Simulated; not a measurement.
# Σ3 (112) boundary in fcc Rh, starting shift (0, 0.5): structure and resistance, part 2 of 3

How much does the Σ3 (112) boundary in fcc Rh, starting shift (0, 0.5) reflect electrons?

unnamed code; plane-wave DFT, PBE, PAW files; relaxation of a bicrystal slab with its lowest layers held; PAW set soft_1 (the session's first sound run).

So far. Step 2 (Relaxing the bicrystal): The largest force component on a free atom ends at 0.022 eV/Å, under the tolerance of 0.03, after 4 steps.

## (3) Transmission across the boundary

This step: plane-wave DFT, PBE, PAW files; ballistic transport by layer matching (Landauer), zero bias; boundary relaxed in a short slab, bulk layers laid on; PAW set soft_1.

System of this step: Σ3 (112) boundary in fcc Rh, starting shift (0, 0.5). The cell holds 57 atoms: 57 Rh. Its edges and angles: a = 2.689 Å, b = 6.587 Å, c = 51.818 Å, α = 90.0°, β = 90.0°, γ = 90.0°. It derives from Rh. Regions: lower grain, 22 atoms (22 Rh); boundary, 17 atoms (17 Rh); upper grain, 18 atoms (18 Rh). Vacuum lies along c.

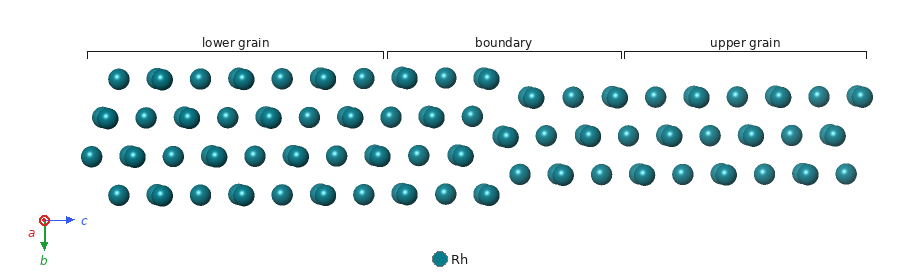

The cell of this step (rhodium blue). Some periodic images of atoms are drawn too.

The input, input.yaml:

```yaml
crystal:
  lattice:
    - [2.6891977995, 0.0, 0.0]
    - [0.0, 6.5871624263, 0.0]
    - [0.0, 0.0, 51.8182945094]
  atoms:
    - { symbol: Rh, position: [-14.5000000004, 9.6666666668, 0.0771928146] }
    - { symbol: Rh, position: [-14.0000000004, 9.3333333335, 0.0921740976] }
    - { symbol: Rh, position: [-13.5000000004, 9.0000000002, 0.1071553807] }
    - { symbol: Rh, position: [-13.0000000004, 8.6666666668, 0.1221366637] }
    - { symbol: Rh, position: [-12.5000000003, 8.3333333335, 0.1371179467] }
    - { symbol: Rh, position: [-12.0000000003, 8.0000000002, 0.1520992298] }
    - { symbol: Rh, position: [-11.5000000003, 7.6666666668, 0.1670805128] }
    - { symbol: Rh, position: [-11.0000000003, 7.3333333335, 0.1820617959] }
    - { symbol: Rh, position: [-10.5000000003, 7.0000000001, 0.1970430789] }
    - { symbol: Rh, position: [-10.0000000002, 6.6666666668, 0.2120243619] }
    - { symbol: Rh, position: [-9.5000000002, 6.3333333335, 0.227005645] }
    - { symbol: Rh, position: [-9.0000000002, 6.0000000001, 0.241986928] }
    - { symbol: Rh, position: [-8.5000000002, 5.6666666668, 0.2569682111] }
    - { symbol: Rh, position: [-8.0000000002, 5.3333333334, 0.2719494941] }
    - { symbol: Rh, position: [-7.5000000001, 5.0000000001, 0.2869307771] }
    - { symbol: Rh, position: [-7.0000000001, 4.6666666668, 0.3019120602] }
    - { symbol: Rh, position: [-6.5000000001, 4.3333333334, 0.3168933432] }
    - { symbol: Rh, position: [-6.0000000001, 4.0000000001, 0.3318746263] }
    - { symbol: Rh, position: [-5.5000000001, 3.6666666668, 0.3468559093] }
    - { symbol: Rh, position: [-5.0000000001, 3.3333333334, 0.3618371923] }
    - { symbol: Rh, position: [-4.5, 3.0000000001, 0.3768184754] }
    - { symbol: Rh, position: [-4.0, 2.6666666667, 0.3917997584] }
    - { symbol: Rh, position: [0.5, 0.3333333334, 0.4067810415] }
    - { symbol: Rh, position: [1.0, -0.0041972974, 0.4216200542] }
    - { symbol: Rh, position: [0.5, 0.6647729627, 0.4373121937] }
    - { symbol: Rh, position: [1.0, 0.332807463, 0.4513384279] }
    - { symbol: Rh, position: [0.5, -0.0028222079, 0.4670299137] }
    - { symbol: Rh, position: [1.0, 0.6662199639, 0.4833449875] }
    - { symbol: Rh, position: [0.5, 0.3283229948, 0.4962907385] }
    - { symbol: Rh, position: [0.0, 0.0040872588, 0.5118004672] }
    - { symbol: Rh, position: [0.0, 0.5062981747, 0.5328827862] }
    - { symbol: Rh, position: [0.5, 0.8294780761, 0.5487365411] }
    - { symbol: Rh, position: [1.0, 0.1676818066, 0.5610925365] }
    - { symbol: Rh, position: [0.5, 0.4974282779, 0.5776951208] }
    - { symbol: Rh, position: [1.0, 0.832906502, 0.5935095282] }
    - { symbol: Rh, position: [0.5, 0.166109604, 0.6072549302] }
    - { symbol: Rh, position: [1.0, 0.4987411625, 0.6235511994] }
    - { symbol: Rh, position: [0.5, 0.8331048549, 0.6385523531] }
    - { symbol: Rh, position: [1.0, 0.1671652993, 0.6531440907] }
    - { symbol: Rh, position: [-4.5, 3.5004986327, 0.6681253737] }
    - { symbol: Rh, position: [-5.0, 3.833831966, 0.6831066568] }
    - { symbol: Rh, position: [-5.5000000001, 4.1671652994, 0.6980879398] }
    - { symbol: Rh, position: [-6.0000000001, 4.5004986327, 0.7130692229] }
    - { symbol: Rh, position: [-6.5000000001, 4.833831966, 0.7280505059] }
    - { symbol: Rh, position: [-7.0000000001, 5.1671652994, 0.7430317889] }
    - { symbol: Rh, position: [-7.5000000001, 5.5004986327, 0.758013072] }
    - { symbol: Rh, position: [-8.0000000001, 5.8338319661, 0.772994355] }
    - { symbol: Rh, position: [-8.5000000002, 6.1671652994, 0.7879756381] }
    - { symbol: Rh, position: [-9.0000000002, 6.5004986327, 0.8029569211] }
    - { symbol: Rh, position: [-9.5000000002, 6.8338319661, 0.8179382041] }
    - { symbol: Rh, position: [-10.0000000002, 7.1671652994, 0.8329194872] }
    - { symbol: Rh, position: [-10.5000000002, 7.5004986327, 0.8479007702] }
    - { symbol: Rh, position: [-11.0000000003, 7.8338319661, 0.8628820533] }
    - { symbol: Rh, position: [-11.5000000003, 8.1671652994, 0.8778633363] }
    - { symbol: Rh, position: [-12.0000000003, 8.5004986328, 0.8928446193] }
    - { symbol: Rh, position: [-12.5000000003, 8.8338319661, 0.9078259024] }
    - { symbol: Rh, position: [-13.0000000003, 9.1671652994, 0.9228071854] }
kpoints:
  mp_grid: { grid: [9, 4, 1] }
hamiltonian:
  xc: pbe
  pseudopotentials: { kind: paw, paw: { folder: soft_1 } }
scf:
  occupations: { method: fermi_dirac, width: 0.1 }
output:
  transmission:
    leads: [[12, 13], [46, 47]]
    kmesh: [24, 10]
    e_range: [-0.1, 0.1]
    de: 0.05
  write_potential: true
  write_density: true
  volumetric_format: npy
  elf: true
```

Run with:

```sh
dft run input.yaml --threads 4 --pin off --max-ram 15360MiB --backend cpu --events-out ev --progress --plain --runs-dir out
```

Numbers of over 12 decimals in the logs are rounded to 6 here.

Output:

```text
[...]
Crystal: 57 atoms, lattice volume = 917.919 Å³
Basis set: ecut = 420 eV, 17971 PW (Γ)
Bands: 582, of which v1, the nominal top of the filled ones, is band 485 counted from 1 (484 counted from 0)
Symmetry: 2 space group operations
[...]
k-points: 15 of 36 (time reversal used)
[...]
SCF iter   1: F=—  HF=-364988.360230 eV  |F-HF|=—  |Δ(HF+E_count)|=         —  Δρ=9.97e-2  dr2=1.34e2  ethr=3.10e-3  ⟨swp⟩=5.8  Hψ=28299  notcnv=0  defer=399
[...]
SCF iter  12: F=-364962.011339 eV  HF=-364962.011339 eV  |F-HF|=4.80e-8  |Δ(HF+E_count)|=   5.24e-9  Δρ=1.57e-6  dr2=6.25e-8  ethr=1.03e-11  ⟨swp⟩=11.0  Hψ=25267  notcnv=0
SCF 1 converged in 12 iterations: F = -364962.011339 eV  dr2 = 6.25e-8
[...]
transmission: 593 of 5928 steps passed
transmission: 1186 of 5928 steps passed
[...]
transmission: 5928 of 5928 steps passed
WARN: The input density's exchange-correlation potential varies sharply where the density is thin. Do not read a vacuum level from v_tot or v_xc, or from such a field of the output density. On a cell that repeats whose density bears no net charge and no dipole along the vacuum's axis use v_es (v_loc + v_h of the components); under efield.dipole_correction with no amplitude use v_es + v_field, which holds any external [...]
SCF converged after 12 iterations
the last check of whether an eigenvalue changes by more than its tolerance under the output density was not made (no_room)
Free energy (F): -364962.011339 eV
[...]
Internal energy: -364959.341612 eV  (E = F + TS)
E sigma→0 (E₀):  -364960.676475 eV
Entropy (-TS):   -2.669727 eV (-46.837 meV/atom)
Fermi energy:    18.408874 eV
[...]
--- Band table (eV; the first three rows and the last of 15) ---
  k-point 0: bands = [... 481 lower, 18.1020, 18.1122, 18.1267, 18.2050, 18.2342, 18.2380, 18.2812, 18.3216, ... 93 higher]
  k-point 1: bands = [... 481 lower, 18.0751, 18.0898, 18.1194, 18.1536, 18.1688, 18.1739, 18.2343, 18.2349, ... 93 higher]
  k-point 2: bands = [... 481 lower, 17.9387, 17.9713, 17.9774, 17.9893, 18.0080, 18.0433, 18.0964, 18.1194, ... 93 higher]
  k-point 14: bands = [... 481 lower, 18.9246, 18.9370, 18.9427, 18.9566, 18.9623, 18.9684, 18.9742, 18.9851, ... 93 higher]
--- Transmission ---
  basis      : 159 plane waves across, 76 finite elements along
  points     : 78, standing for a mesh of 24 x 10
  energies   : 5 from -0.100000 to 0.100000 eV about the Fermi level, 0.050000 eV apart; the leads are filled to 0.000000 eV, and channels, transmission and decay are at 0.000000 eV
  crystal 0  : Rh3, at the sites [12, 13], period 2.3289 Å, over 17.86 Å; its Hamiltonian steps by up to 15.7 meV
    offset         : up to 0.0000 Å between an atom of the period and one for which it stands
    channels       : 5.175000e0 a spin
    conductance    : none, the energies end too early or step too widely for 300 K: set another output.transmission.e_range or a lower de, or, where they end at an eighth of basis.ecutwfc, a higher one
[...]
channels       : 5.191667e0 a spin
[...]
junction   : crystal 0 to crystal 1, 12.62 to 38.58 Å
    transmission   : 2.787988e0 a spin
[...]
```

Elapsed: 21 min, on 4 threads of Arm Neoverse V1, shared host; peak memory 10 GiB.

Numbers from this step:

* free energy: -364962.0113 eV
* energy at zero smearing: -364960.6765 eV
* Fermi energy: 18.41 eV
* cell area: 17.71 Å²
* transmission per spin nearest the Fermi level: 2.788
* open channels per spin nearest the Fermi level: 5.175
* open channels per spin, upper lead: 5.192
* step of the lead's potential: 15.7 meV
* step of the upper lead's potential: 17.4 meV

Per spin. The transmission, zone mean by energy, zero at the Fermi level:

| energy (eV) | transmission, zone mean |
| --- | --- |
| -0.1000 | 2.78 |
| -0.0500 | 2.75 |
| 0.0000 | 2.79 |
| 0.0500 | 2.82 |
| 0.1000 | 2.97 |

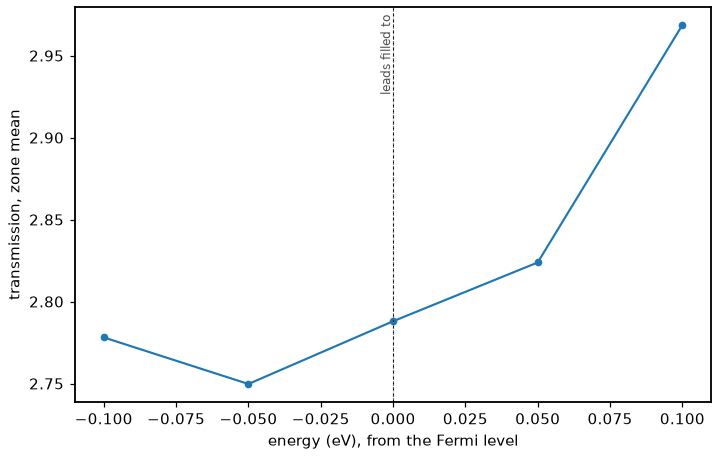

Transmission, zone mean, plotted against energy.

Per spin. Open channels, zone mean against energy, zero at the Fermi level:

| energy (eV) | lead | upper lead |
| --- | --- | --- |
| -0.1000 | 5.18 | 5.22 |
| -0.0500 | 5.21 | 5.21 |
| 0.0000 | 5.17 | 5.19 |
| 0.0500 | 5.22 | 5.22 |
| 0.1000 | 5.36 | 5.34 |

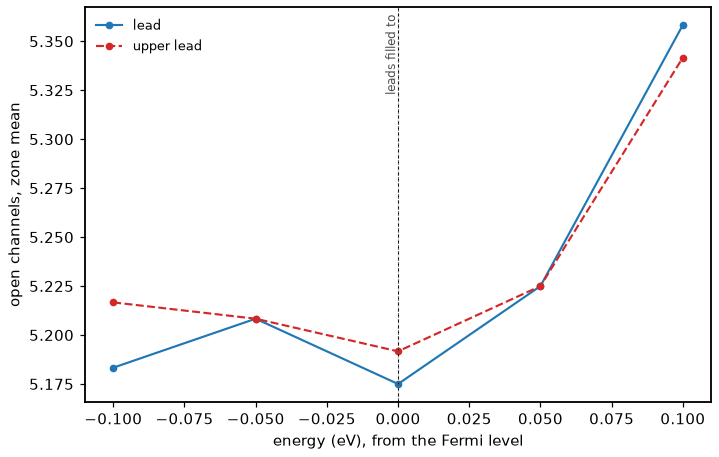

Open channels, zone mean against energy.

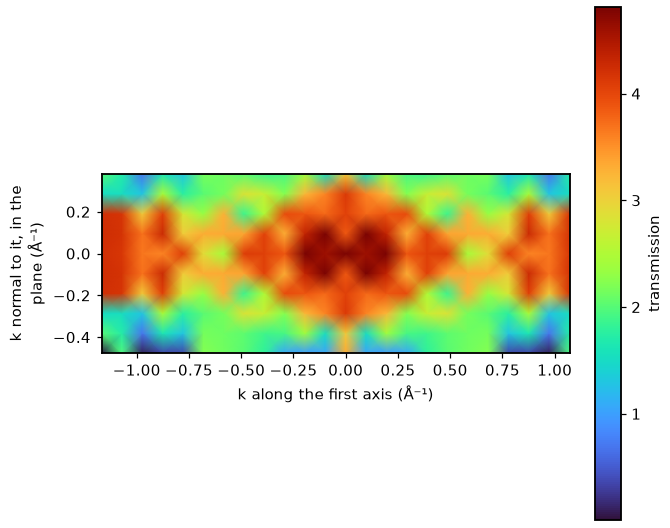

Transmission over k1 and k2. At 0.0000 eV from the Fermi level.

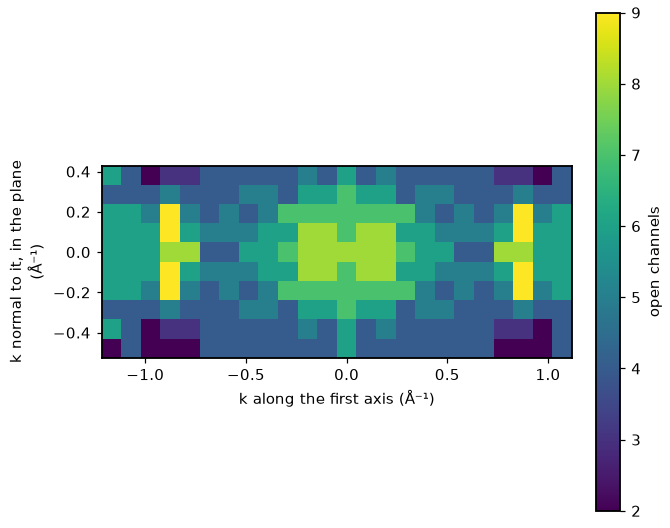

Open channels over k1 and k2. At 0.0000 eV from the Fermi level.

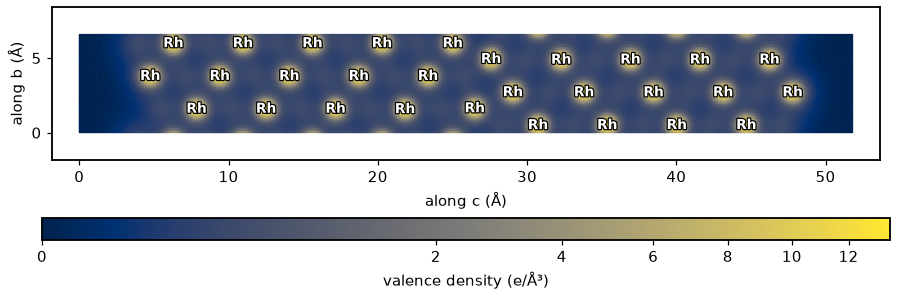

Valence density in the cb plane at fractional x = 0.000, with atoms of Rh within 0.2 Å of it. It is the smooth field of the valence electrons, not physical close to the nuclei. The map starts off the cell's origin, so that atoms lie inside it. The colour scale is stretched toward low values.

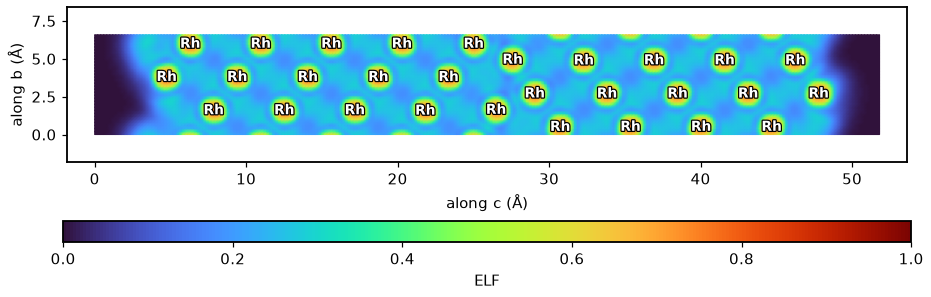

ELF in the cb plane at fractional x = 0.000, with atoms of Rh within 0.2 Å of it. It is the smooth field of the valence electrons, not physical close to the nuclei. The map starts off the cell's origin, so that atoms lie inside it.

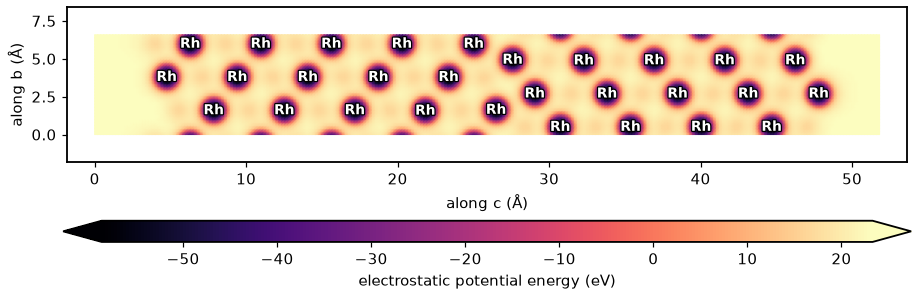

Electrostatic potential energy in the cb plane at fractional x = 0.000, with atoms of Rh within 0.2 Å of it. With pseudopotentials it is smooth inside the atoms' cores, unlike the true potential. The map starts off the cell's origin, so that atoms lie inside it.

Over the solved energies the transmission per spin lies between 2.75 and 2.97, out of 5.23 channels of the lead on average (up to 5.36).

## (4) Specific resistance

This step: plane-wave DFT, PBE, PAW files; ballistic transport by layer matching (Landauer), zero bias; specific resistance of the boundary; PAW set soft_1.

This step gave:

* area resistance: 0.3734 fΩ m²
* T over the leads' mean channel count: 0.5392

Averaged over the energies near the Fermi level, 53.9 % of the channels pass, which makes 0.373 fΩ m².

By hand, with T and the leads' channels N averaged over the energies near the Fermi level: RA = A (h/2e²)(1/T − ½[1/N₁ + 1/N₂]) = 17.71×10⁻²⁰ m² × 12 906 Ω × (1/2.822 − ½[1/5.230 + 1/5.237]) = 0.373 fΩ m².

(Part 2 of 3 ends here.)

[Logs are printed without paths, hosts, clocks, repeated set-up lines and the standing remarks that a program may print on its own settings, such as how far it seeks lower states.]

[Hosts, paths, dates, database ids (printed as entryN), source tags and the programs' standing remarks are cut or masked in the printed files.]
